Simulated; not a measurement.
# AcSi2: geometry relaxation (part 2 of 3)

The same run, continued: AcSi2 (slab, 12 atoms in the cell); DFT PBE, scalar-relativistic, plane waves, PAW, no spin polarisation; cutoff 600 eV, 9×6×1 k-mesh, Gaussian smearing of 0.1 eV. It belongs to a series of runs on one base structure; here: (1 0 1) slab, atoms relaxed.

Geometry of the input (Å; fractional positions):
```
4.2186  0.0000  0.0000
-2.1093  5.8829  0.0000
0.0000  0.0000  24.5450
Si 0.4107  0.8214  0.3056
Ac 0.6928  0.3857  0.3250
Si 0.9750  0.9499  0.3444
Si 0.1035  0.2071  0.4222
Ac 0.3857  0.7713  0.4417
Si 0.6678  0.3356  0.4611
Si 0.7964  0.5927  0.5389
Ac 0.0785  0.1570  0.5583
Si 0.3606  0.7213  0.5778
Si 0.4892  0.9784  0.6556
Ac 0.7713  0.5427  0.6750
Si 0.0535  0.1069  0.6944
```

The program's output, continued
```
SCF iter   1: F=—  HF=-69229.253115 eV  |F-HF|=—  |Δ(HF+E_count)|=         —  Δρ=2.35e-3  dr2=8.13e-2  ethr=2.46e-3  p=-0.000 e·Å  D=-1.09e-7 V/Å  ΔV_dip=0.00 eV  dr2_dipole=5.31e-12  V_vac-E_F(+/−)=3.54/3.54 eV  ⟨swp⟩=4.6  Hψ=4065  notcnv=0  defer=133
efield: sawtooth ramp at fractional position 0.9800 (handed on by an earlier solve), width 0.0400; the density the first Hamiltonian is built on has a dipole p = -0.000 e·Å; the dipole correction subtracts the counter field D = -1.09e-7 V/Å, which shifts the + side's vacuum level by +0.00 eV against the − side's; the planar-averaged density in the ramp window peaks in size at 4.2e-7 e/Å³
preconditioner: auto → LDOS  [metal: Δε(μ)=0.003 eV  Ē_g=9.683 eV  σ=0.100 eV  W_gap=0.02  n_scr=86 (ndim 8)  ℏωp=12.4 eV  f_vac=0.473  D(μ)=6.16/eV (n_scr^D=24)  β→1.0]
SCF iter   2: F=—  HF=-69229.246482 eV  |F-HF|=—  |Δ(HF+E_count)|=   6.63e-3  Δρ=1.04e-3  dr2=1.20e-2  ethr=7.01e-5  p=0.000 e·Å  D=1.20e-6 V/Å  ΔV_dip=-0.00 eV  dr2_dipole=2.23e-9  V_vac-E_F(+/−)=3.55/3.55 eV  ⟨swp⟩=2.5  Hψ=2949  notcnv=0  defer=128
SCF iter   3: F=—  HF=-69229.245452 eV  |F-HF|=—  |Δ(HF+E_count)|=   1.03e-3  Δρ=3.80e-4  dr2=2.64e-3  ethr=1.04e-5  p=-0.000 e·Å  D=-9.01e-7 V/Å  ΔV_dip=0.00 eV  dr2_dipole=2.94e-9  V_vac-E_F(+/−)=3.52/3.52 eV  ⟨swp⟩=2.7  Hψ=3111  notcnv=0  defer=128
SCF iter   4: F=—  HF=-69229.245070 eV  |F-HF|=—  |Δ(HF+E_count)|=   3.82e-4  Δρ=1.51e-4  dr2=3.09e-4  ethr=2.27e-6  p=0.000 e·Å  D=4.41e-7 V/Å  ΔV_dip=-0.00 eV  dr2_dipole=4.47e-10  V_vac-E_F(+/−)=3.52/3.52 eV  ⟨swp⟩=2.0  Hψ=2375  notcnv=0  defer=128
SCF iter   5: F=—  HF=-69229.244988 eV  |F-HF|=—  |Δ(HF+E_count)|=   8.18e-5  Δρ=3.45e-5  dr2=2.49e-5  ethr=2.66e-7  p=0.000 e·Å  D=9.11e-8 V/Å  ΔV_dip=-0.00 eV  dr2_dipole=1.06e-11  V_vac-E_F(+/−)=3.52/3.52 eV  ⟨swp⟩=2.0  Hψ=2514  notcnv=0  defer=128
SCF iter   6: F=—  HF=-69229.244988 eV  |F-HF|=—  |Δ(HF+E_count)|=   7.36e-8  Δρ=7.96e-6  dr2=6.42e-7  ethr=2.15e-8  p=0.000 e·Å  D=5.48e-8 V/Å  ΔV_dip=-0.00 eV  dr2_dipole=4.60e-13  V_vac-E_F(+/−)=3.52/3.52 eV  ⟨swp⟩=2.1  Hψ=2769  notcnv=0  defer=128
SCF iter   7: F=-69229.244988 eV  HF=-69229.244988 eV  |F-HF|=4.81e-8  |Δ(HF+E_count)|=   1.36e-7  Δρ=2.84e-6  dr2=9.90e-8  ethr=5.23e-10  p=0.000 e·Å  D=7.99e-8 V/Å  ΔV_dip=-0.00 eV  dr2_dipole=1.84e-13  V_vac-E_F(+/−)=3.52/3.52 eV  ⟨swp⟩=18.0  Hψ=11411  notcnv=0
SCF 4 converged in 7 iterations: F = -69229.244988 eV  dr2 = 9.90e-8
relax step   4: F+E_penalty+E_count = -69229.24498810 eV  Δ(F+E_penalty+E_count) = -2.116e-2 eV  max|allowed force component| = 1.947e-1 eV/Å  Δτ_max = 0.1212 Å  (7 SCF iters, dr2 threshold 6.07e-7 eV, accepted)
SCF iter   1: F=—  HF=-69229.267120 eV  |F-HF|=—  |Δ(HF+E_count)|=         —  Δρ=1.21e-3  dr2=2.29e-2  ethr=1.38e-4  p=0.000 e·Å  D=7.99e-8 V/Å  ΔV_dip=-0.00 eV  dr2_dipole=1.36e-14  V_vac-E_F(+/−)=3.53/3.53 eV  ⟨swp⟩=3.9  Hψ=3730  notcnv=0  defer=121
efield: sawtooth ramp at fractional position 0.9800 (handed on by an earlier solve), width 0.0400; the density the first Hamiltonian is built on has a dipole p = 0.000 e·Å; the dipole correction subtracts the counter field D = 7.99e-8 V/Å, which shifts the + side's vacuum level by -0.00 eV against the − side's; the planar-averaged density in the ramp window peaks in size at 6.1e-7 e/Å³
preconditioner: auto → LDOS  [metal: Δε(μ)=0.007 eV  Ē_g=9.674 eV  σ=0.100 eV  W_gap=0.04  n_scr=86 (ndim 8)  ℏωp=12.4 eV  f_vac=0.474  D(μ)=6.06/eV (n_scr^D=24)  β→1.0]
SCF iter   2: F=—  HF=-69229.264325 eV  |F-HF|=—  |Δ(HF+E_count)|=   2.79e-3  Δρ=5.69e-4  dr2=4.64e-3  ethr=1.98e-5  p=-0.000 e·Å  D=-1.27e-7 V/Å  ΔV_dip=0.00 eV  dr2_dipole=1.52e-10  V_vac-E_F(+/−)=3.56/3.56 eV  ⟨swp⟩=2.0  Hψ=2891  notcnv=0  defer=121
SCF iter   3: F=—  HF=-69229.263689 eV  |F-HF|=—  |Δ(HF+E_count)|=   6.37e-4  Δρ=1.78e-4  dr2=6.86e-4  ethr=4.00e-6  p=0.000 e·Å  D=9.26e-7 V/Å  ΔV_dip=-0.00 eV  dr2_dipole=3.38e-10  V_vac-E_F(+/−)=3.55/3.55 eV  ⟨swp⟩=3.0  Hψ=3675  notcnv=0  defer=121
SCF iter   4: F=—  HF=-69229.263572 eV  |F-HF|=—  |Δ(HF+E_count)|=   1.17e-4  Δρ=5.39e-5  dr2=3.82e-5  ethr=5.91e-7  p=-0.000 e·Å  D=-5.94e-9 V/Å  ΔV_dip=0.00 eV  dr2_dipole=5.97e-12  V_vac-E_F(+/−)=3.55/3.55 eV  ⟨swp⟩=2.4  Hψ=2915  notcnv=0  defer=121
SCF iter   5: F=-69229.263567 eV  HF=-69229.263567 eV  |F-HF|=5.33e-8  |Δ(HF+E_count)|=   4.96e-6  Δρ=1.28e-5  dr2=1.67e-6  ethr=2.04e-9  p=0.000 e·Å  D=6.20e-8 V/Å  ΔV_dip=-0.00 eV  dr2_dipole=1.40e-11  V_vac-E_F(+/−)=3.55/3.55 eV  ⟨swp⟩=17.2  Hψ=12376  notcnv=0
SCF 5 converged in 5 iterations: F = -69229.263567 eV  dr2 = 1.67e-6
relax step   5: F+E_penalty+E_count = -69229.26356733 eV  Δ(F+E_penalty+E_count) = -1.858e-2 eV  max|allowed force component| = 8.653e-2 eV/Å  Δτ_max = 0.0546 Å  (5 SCF iters, dr2 threshold 2.37e-6 eV, accepted)
SCF iter   1: F=—  HF=-69229.273727 eV  |F-HF|=—  |Δ(HF+E_count)|=         —  Δρ=1.25e-3  dr2=3.35e-2  ethr=1.80e-4  p=0.000 e·Å  D=6.20e-8 V/Å  ΔV_dip=-0.00 eV  dr2_dipole=1.02e-10  V_vac-E_F(+/−)=3.56/3.56 eV  ⟨swp⟩=3.5  Hψ=3595  notcnv=0  defer=125
efield: sawtooth ramp at fractional position 0.9800 (handed on by an earlier solve), width 0.0400; the density the first Hamiltonian is built on has a dipole p = 0.000 e·Å; the dipole correction subtracts the counter field D = 6.20e-8 V/Å, which shifts the + side's vacuum level by -0.00 eV against the − side's; the planar-averaged density in the ramp window peaks in size at 4.7e-7 e/Å³
preconditioner: auto → LDOS  [metal: Δε(μ)=0.027 eV  Ē_g=9.668 eV  σ=0.100 eV  W_gap=0.15  n_scr=86 (ndim 8)  ℏωp=12.4 eV  f_vac=0.473  D(μ)=5.42/eV (n_scr^D=18)  β→1.0]
SCF iter   2: F=—  HF=-69229.270136 eV  |F-HF|=—  |Δ(HF+E_count)|=   3.59e-3  Δρ=8.33e-4  dr2=1.38e-2  ethr=2.89e-5  p=0.000 e·Å  D=2.05e-6 V/Å  ΔV_dip=-0.00 eV  dr2_dipole=3.13e-9  V_vac-E_F(+/−)=3.60/3.60 eV  ⟨swp⟩=2.1  Hψ=2914  notcnv=0  defer=123
SCF iter   3: F=—  HF=-69229.267677 eV  |F-HF|=—  |Δ(HF+E_count)|=   2.46e-3  Δρ=1.79e-4  dr2=6.84e-4  ethr=1.19e-5  p=-0.000 e·Å  D=-1.30e-6 V/Å  ΔV_dip=0.00 eV  dr2_dipole=6.82e-10  V_vac-E_F(+/−)=3.58/3.58 eV  ⟨swp⟩=2.0  Hψ=2497  notcnv=0  defer=123
SCF iter   4: F=—  HF=-69229.267582 eV  |F-HF|=—  |Δ(HF+E_count)|=   9.53e-5  Δρ=6.47e-5  dr2=3.10e-5  ethr=5.90e-7  p=0.000 e·Å  D=8.12e-7 V/Å  ΔV_dip=-0.00 eV  dr2_dipole=7.15e-11  V_vac-E_F(+/−)=3.58/3.58 eV  ⟨swp⟩=3.3  Hψ=3982  notcnv=0  defer=123
SCF iter   5: F=—  HF=-69229.267577 eV  |F-HF|=—  |Δ(HF+E_count)|=   4.25e-6  Δρ=1.52e-5  dr2=1.56e-6  ethr=2.67e-8  p=-0.000 e·Å  D=-9.83e-8 V/Å  ΔV_dip=0.00 eV  dr2_dipole=2.20e-11  V_vac-E_F(+/−)=3.58/3.58 eV  ⟨swp⟩=2.0  Hψ=3348  notcnv=0  defer=123
SCF iter   6: F=-69229.267578 eV  HF=-69229.267578 eV  |F-HF|=2.04e-10  |Δ(HF+E_count)|=   7.70e-7  Δρ=4.44e-6  dr2=1.67e-7  ethr=1.27e-9  p=0.000 e·Å  D=2.94e-8 V/Å  ΔV_dip=-0.00 eV  dr2_dipole=1.95e-13  V_vac-E_F(+/−)=3.58/3.58 eV  ⟨swp⟩=17.4  Hψ=10334  notcnv=0
SCF 6 converged in 6 iterations: F = -69229.267578 eV  dr2 = 1.67e-7
relax step   6: F+E_penalty+E_count = -69229.26757805 eV  Δ(F+E_penalty+E_count) = -4.011e-3 eV  max|allowed force component| = 6.047e-2 eV/Å  Δτ_max = 0.0639 Å  (6 SCF iters, dr2 threshold 1.48e-6 eV, accepted)
SCF iter   1: F=—  HF=-69229.269971 eV  |F-HF|=—  |Δ(HF+E_count)|=         —  Δρ=3.86e-4  dr2=4.12e-3  ethr=2.12e-5  p=0.000 e·Å  D=2.94e-8 V/Å  ΔV_dip=-0.00 eV  dr2_dipole=1.00e-11  V_vac-E_F(+/−)=3.58/3.58 eV  ⟨swp⟩=3.0  Hψ=3590  notcnv=0  defer=119
efield: sawtooth ramp at fractional position 0.9800 (handed on by an earlier solve), width 0.0400; the density the first Hamiltonian is built on has a dipole p = 0.000 e·Å; the dipole correction subtracts the counter field D = 2.94e-8 V/Å, which shifts the + side's vacuum level by -0.00 eV against the − side's; the planar-averaged density in the ramp window peaks in size at 5.7e-7 e/Å³
preconditioner: auto → LDOS  [metal: Δε(μ)=0.012 eV  Ē_g=9.670 eV  σ=0.100 eV  W_gap=0.07  n_scr=86 (ndim 8)  ℏωp=12.4 eV  f_vac=0.474  D(μ)=5.58/eV (n_scr^D=20)  β→1.0]
SCF iter   2: F=—  HF=-69229.269585 eV  |F-HF|=—  |Δ(HF+E_count)|=   3.86e-4  Δρ=2.79e-4  dr2=1.44e-3  ethr=3.56e-6  p=0.000 e·Å  D=3.60e-7 V/Å  ΔV_dip=-0.00 eV  dr2_dipole=2.65e-11  V_vac-E_F(+/−)=3.57/3.57 eV  ⟨swp⟩=2.1  Hψ=3003  notcnv=0  defer=119
SCF iter   3: F=—  HF=-69229.269296 eV  |F-HF|=—  |Δ(HF+E_count)|=   2.89e-4  Δρ=5.07e-5  dr2=5.46e-5  ethr=1.24e-6  p=-0.000 e·Å  D=-2.50e-7 V/Å  ΔV_dip=0.00 eV  dr2_dipole=5.50e-13  V_vac-E_F(+/−)=3.58/3.58 eV  ⟨swp⟩=2.0  Hψ=2593  notcnv=0  defer=119
SCF iter   4: F=—  HF=-69229.269263 eV  |F-HF|=—  |Δ(HF+E_count)|=   3.26e-5  Δρ=1.46e-5  dr2=1.76e-6  ethr=4.70e-8  p=0.000 e·Å  D=1.58e-7 V/Å  ΔV_dip=-0.00 eV  dr2_dipole=2.04e-12  V_vac-E_F(+/−)=3.57/3.57 eV  ⟨swp⟩=3.6  Hψ=3824  notcnv=0  defer=119
SCF iter   5: F=-69229.269263 eV  HF=-69229.269263 eV  |F-HF|=3.86e-9  |Δ(HF+E_count)|=   1.73e-7  Δρ=4.34e-6  dr2=1.35e-7  ethr=6.23e-10  p=-0.000 e·Å  D=-3.24e-8 V/Å  ΔV_dip=0.00 eV  dr2_dipole=8.21e-13  V_vac-E_F(+/−)=3.57/3.57 eV  ⟨swp⟩=15.9  Hψ=10495  notcnv=0
SCF 7 converged in 5 iterations: F = -69229.269263 eV  dr2 = 1.35e-7
relax step   7: F+E_penalty+E_count = -69229.26926337 eV  Δ(F+E_penalty+E_count) = -1.685e-3 eV  max|allowed force component| = 1.317e-2 eV/Å  Δτ_max = 0.0111 Å  (5 SCF iters, dr2 threshold 7.22e-7 eV, accepted)
iter 1 solved again at ethr=1.17e-10 eV; its pass at ethr=3.10e-3 eV (dr2=1.35e-7 eV) is discarded
SCF iter   1: F=—  HF=-69229.269265 eV  |F-HF|=—  |Δ(HF+E_count)|=         —  Δρ=4.34e-6  dr2=1.35e-7  ethr=1.17e-10  p=-0.000 e·Å  D=-3.24e-8 V/Å  ΔV_dip=0.00 eV  dr2_dipole=2.55e-13  V_vac-E_F(+/−)=3.57/3.57 eV  ⟨swp⟩=1.0  Hψ=4760  notcnv=0
efield: sawtooth ramp at fractional position 0.9800 (handed on by an earlier solve), width 0.0400; the density the first Hamiltonian is built on has a dipole p = -0.000 e·Å; the dipole correction subtracts the counter field D = -3.24e-8 V/Å, which shifts the + side's vacuum level by +0.00 eV against the − side's; the planar-averaged density in the ramp window peaks in size at 5.6e-7 e/Å³
preconditioner: auto → LDOS  [metal: Δε(μ)=0.013 eV  Ē_g=9.669 eV  σ=0.100 eV  W_gap=0.07  n_scr=86 (ndim 8)  ℏωp=12.4 eV  f_vac=0.474  D(μ)=5.59/eV (n_scr^D=20)  β→1.0]
SCF iter   2: F=-69229.269263 eV  HF=-69229.269263 eV  |F-HF|=3.58e-8  |Δ(HF+E_count)|=   1.22e-6  Δρ=2.84e-6  dr2=5.00e-8  ethr=8.62e-11  p=0.000 e·Å  D=2.44e-8 V/Å  ΔV_dip=-0.00 eV  dr2_dipole=2.72e-14  V_vac-E_F(+/−)=3.57/3.57 eV  ⟨swp⟩=3.4  Hψ=7713  notcnv=0
SCF 8 converged in 2 iterations: F = -69229.269263 eV  dr2 = 5.00e-8
relax step   8: F+E_penalty+E_count = -69229.26926339 eV  Δ(F+E_penalty+E_count) = -2.301e-8 eV  max|allowed force component| = 1.313e-2 eV/Å  Δτ_max = 0.0000 Å  (2 SCF iters, accepted)
```

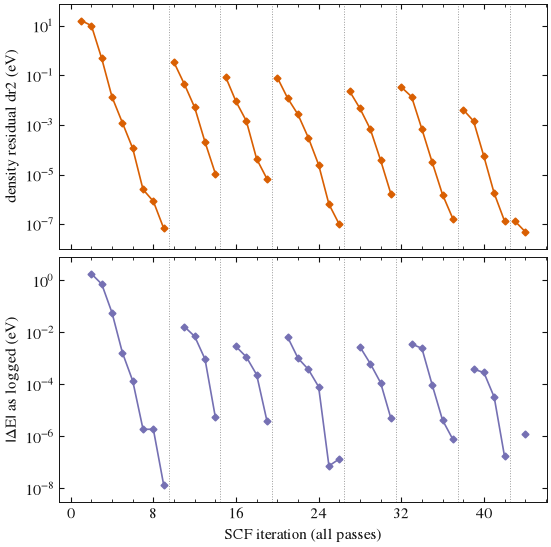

Figure 1. Convergence of the self-consistent field: density residual dr2 and size of the energy change against the SCF iteration. The dotted lines part the SCF passes of the relaxation: geometry steps, rejected trials and re-solves on a re-selected basis. The 8 passes take 2 to 9 iterations each, 44 in all.

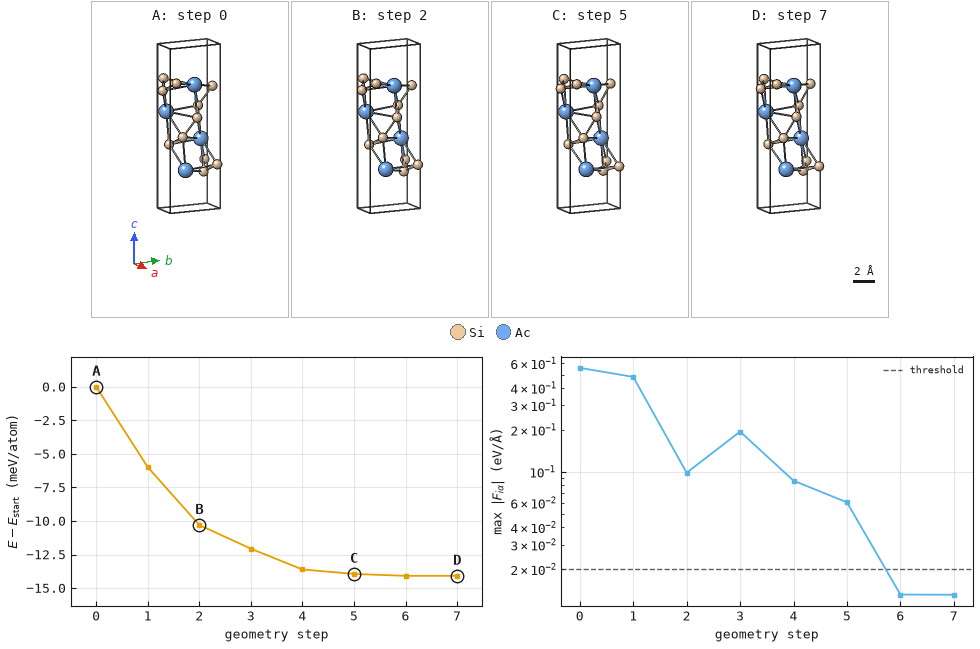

Figure 2. Frames of the relaxation (ball-and-stick view of the cell of the calculation, with the vacuum cut short, seen slightly off an axis) above the curves, on which the letters mark them (the first geometry is step 0 here and step 1 in the log).

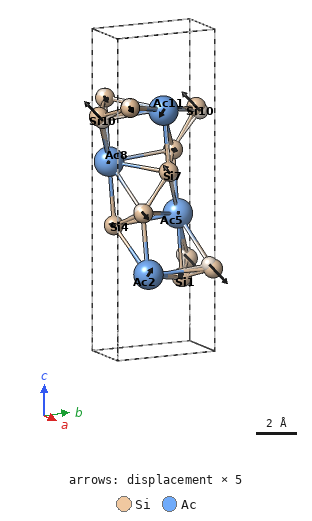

Figure 3. Start (faint) and end (solid) with the displacements as black arrows, magnified 5 times (ball-and-stick view of the cell of the calculation, with the vacuum cut short, seen slightly off an axis). The largest moves, 0.28 Å, are those of Si3 and Si10. By element the largest moves are Si 0.28 Å, Ac 0.11 Å. The cell stays as it was. Distances before and after: Ac8–Si10 3.354 → 3.585 Å, Ac2–Si6 3.354 → 3.164 Å, Ac2–Si3 3.354 → 3.222 Å, Ac11–Si12 3.354 → 3.465 Å. Among the angles that change: Si10–Si12–Ac11 136.6° → 145.8°, Ac8–Si12–Si10 68.7° → 75.8°, Ac8–Si12–Si10 68.7° → 75.4°. The energy falls by 14.1 meV per atom in 7 geometry steps. Largest force component: 0.56 eV/Å at the start, 0.013 eV/Å at the end. (Atoms are counted from 1 in the order of the input.)

```
SCF converged after 2 iterations
Free energy (F): -69229.269263 eV
Harris-Foulkes:  -69229.269263 eV  (|F-HF|=3.58e-8)
Internal energy: -69229.241311 eV  (E = F + TS)
E sigma→0 (E₀):  -69229.255287 eV
Entropy (-TS):   -0.027952 eV (-2.329 meV/atom)
Fermi energy:    3.814740 eV
Dipole field:    D = 0.000000 V/Å  (p = 0.000001 e·Å, saw-weighted, corrected)
Work function:   Φ+ = 3.5745 eV   Φ− = 3.5745 eV
Levels:          The Fermi level and band energies are counted from a zero that moves with the ramp; work functions are not
--- Per-component energies (eV) ---
  E_band       = -3361.999238
  E_kinetic    = 1903.308967
  E_local      = -74498.842761  (includes V_loc(G=0)·N_el)
  E_nonlocal   = 2727.525700
  E_hartree    = 34768.049681
  E_xc         = -2913.103072
  E_vxc        = -1264.002547  (∫ρ·V_xc dr)
  E_paw        = -50704.425438  (= ΣΔE_a)
  E_vpaw       = -1766.086439  (= ΣTr[D̂ρ^β])
  E_aug_tail   = 0.002628  (compensation charges beyond the density's cutoff)
  E_efield     = 0.000000  (sawtooth field / dipole correction)
  E_vefield    = -0.000000  (∫n·V_field dr)
  E_ewald      = 19488.242984
  E_smearing   = -0.027952  (= −TS)
  E_closure    = -0.000000  (closes the sum)
  Σ components = -69229.269263   (vs F -69229.269263, Δ=0.00e0)
```

Run time: the PBE relaxation behind this (12 atoms in its input) needed 15 min on 2 threads of Arm Neoverse V2, with a peak memory of 2.9 GiB. Launch command: `dft run input.yaml --threads 2 --pin off --max-ram 5632MiB --backend cpu --events-out ev --progress --plain --runs-dir out`. The host was shared with other jobs. The program was a development build.
